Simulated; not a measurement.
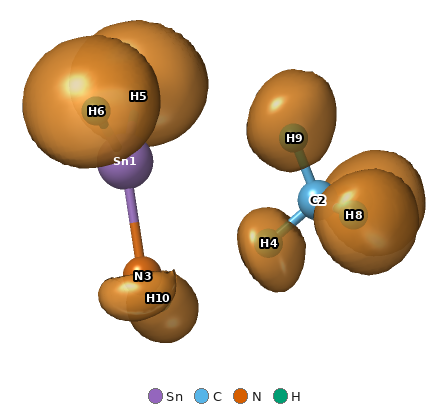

Figure. H3NSn···CH4. Isosurface of the electron localisation function at 0.9 (orange), seen at a tilt. Core shells and regions of very low density are left out.

Core potentials replace the inner electrons of Sn; not at a stationary point (largest force 0.6 eV/Å).

Method: UKS PBE0/def2-SVP.

Input

```
crystal:
  periodic: [false, false, false]
  atoms:
    - { symbol: Sn, position_ang: [-1.0548, 0.02, 0.7217] }
    - { symbol: C, position_ang: [1.3059, -0.0494, -0.1132] }
    - { symbol: "N", position_ang: [-1.0931, 0.0074, -1.2283] }
    - { symbol: H, position_ang: [0.2365, 0.0042, -1.0141] }
    - { symbol: H, position_ang: [-1.2228, 1.4155, 1.829] }
    - { symbol: H, position_ang: [-1.4539, -1.3403, 1.8114] }
    - { symbol: H, position_ang: [1.7913, 0.8478, -0.4882] }
    - { symbol: H, position_ang: [1.7541, -0.93, -0.5701] }
    - { symbol: H, position_ang: [1.5928, -0.1052, 0.9371] }
    - { symbol: H, position_ang: [-1.856, 0.1299, -1.8853] }
magnetization:
  spin_polarized: true
basis:
  gaussian: { orbitals: def2-SVP }
hamiltonian:
  xc: pbe0
relax:
  f_tol: 0.15
  max_steps: 25
  restrain:
    - { distance: [3, 1], at: 1.07, k: 30.0 }
    - { distance: [0, 1], at: 3.45, k: 30.0 }
    - { distance: [3, 2], at: 2.32, k: 30.0 }
output:
  orbitals: {}
```

Launched as:

```sh
dft run input.yaml --threads 2 --pin off --max-ram 3072MiB --backend cpu --events-out ev --progress --plain --runs-dir out
```

The fields are those of the run's last geometry, not of the input's.

> Where are the electrons localised?

The ELF exceeds this value in seven regions around hydrogen nuclei and one lobe on N, pointing away from the bonds (lone pairs).

Values along some short contacts:
Sn1···H4 (2.92 Å): the ELF dips to about 0.05 between them. Sn–N (1.91 Å): the ELF peaks at about 0.80 in the valence shell of N, 0.6 Å from its nucleus, and drops to about 0.20 between the two atoms.

Time and hardware: the PBE0/def2-SVP relaxation behind this (10 atoms in its input) needed 44 s (wall time) on 2 threads of Arm Neoverse V2, with a peak memory of 0.25 GiB. The host was shared with other jobs. The program was a development build.
